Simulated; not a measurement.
# The potential across TaSi₂N₄ bilayer

TaSi₂N₄ bilayer between vacuum on both sides (PBE-D3(BJ), 18 × 18 k-points in the plane). The curve is the electrostatic potential energy of an electron, averaged over planes parallel to the surface; zero is the Fermi level.

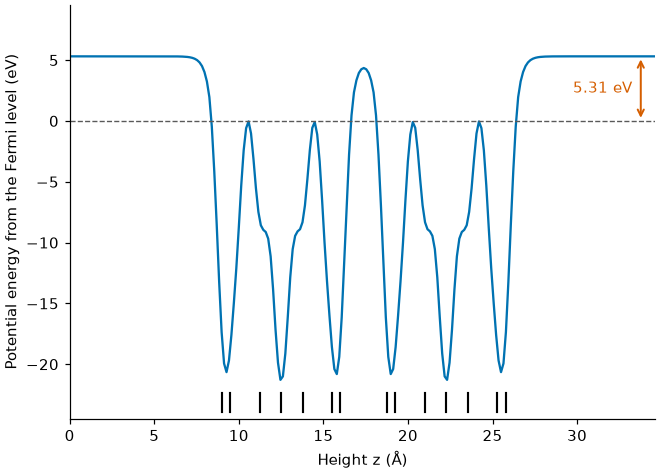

Away from the layers the potential is flat, and its height above the Fermi level is the work function: 5.31 eV on both faces. The ticks at the foot mark the 14 atomic layers, 16.8 Å from the first to the last. Near the atoms the curve depends on how their cores are smoothed; only its flat parts count here. The sheet is a model: the run doesn't tell whether it can be made.

Unless a measurement is named, the values are calculated.

The run (SCF, bands and DOS, PBE-D3(BJ), spin-polarised, TaSi2N4, 14 atoms, k-mesh 18×18×1, cutoff 420 eV) took 62 s on 4 threads of AMD EPYC 9R45 (Zen 5), shared host.
